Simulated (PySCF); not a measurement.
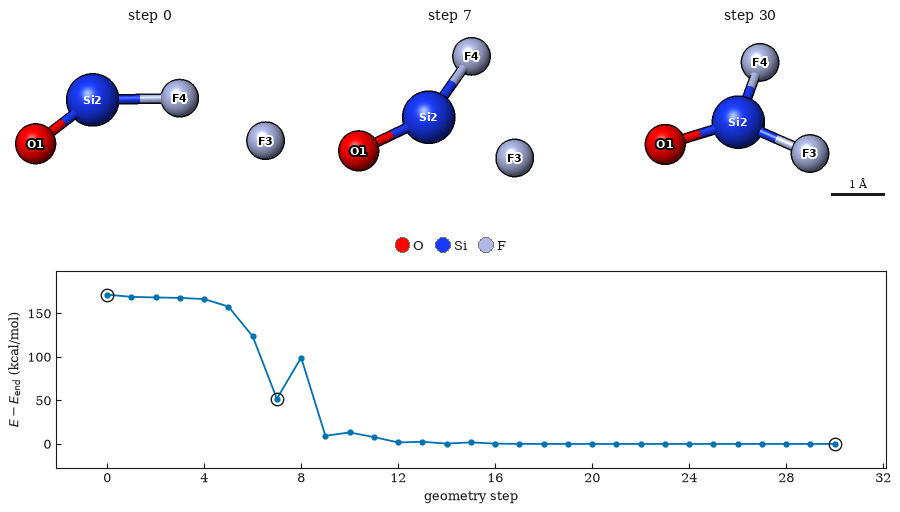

Frames of a relaxation of SiOF2, marked on the history of the run. The picture is a ball-and-stick view, seen from a free direction.

It is one of the separated reactants of a reaction.

Level of theory: RKS PBE0-D4/def2-TZVP, density fitting (PySCF). 

### Describe the path.

The energy falls by 171.6 kcal/mol in 30 geometry steps. The largest move after the best rigid fit is that of F3, 1.11 Å. By element the largest moves are F 1.11 Å, Si 1.03 Å, O 0.56 Å. Some distances before and after: Si2–F3 3.424 → 1.565 Å, Si2–F4 1.650 → 1.564 Å, O1–Si2 1.547 → 1.501 Å. New bonds form, among them: Si2–F3 (3.42 → 1.56 Å). Bond angles that change, for instance: O1–Si2–F4 136.6° → 127.6°. Cost: 2.8 min on 2 threads of Intel Xeon 6975P-C (shared host). From step 0 to 7: F atoms move most (1.06 Å), energy −119.7 kcal/mol. From step 7 to 30: F4 moves most (0.24 Å), energy −51.9 kcal/mol.

```
step  E − E(0), kcal/mol
   0                0.00
   1               -2.56
   2               -3.22
   3               -3.75
   4               -5.06
   5              -13.68
   6              -47.83
   7             -119.70
   8              -72.32
   9             -162.25
  10             -158.41
  11             -163.76
  12             -169.85
  13             -169.17
  14             -171.22
  15             -169.82
  16             -171.24
  17             -171.58
  18             -171.61
  19             -171.62
  21             -171.62
  22             -171.62
  23             -171.62
  24             -171.62
  25             -171.62
  26             -171.62
  27             -171.62
  28             -171.62
  29             -171.62
  30             -171.62
```
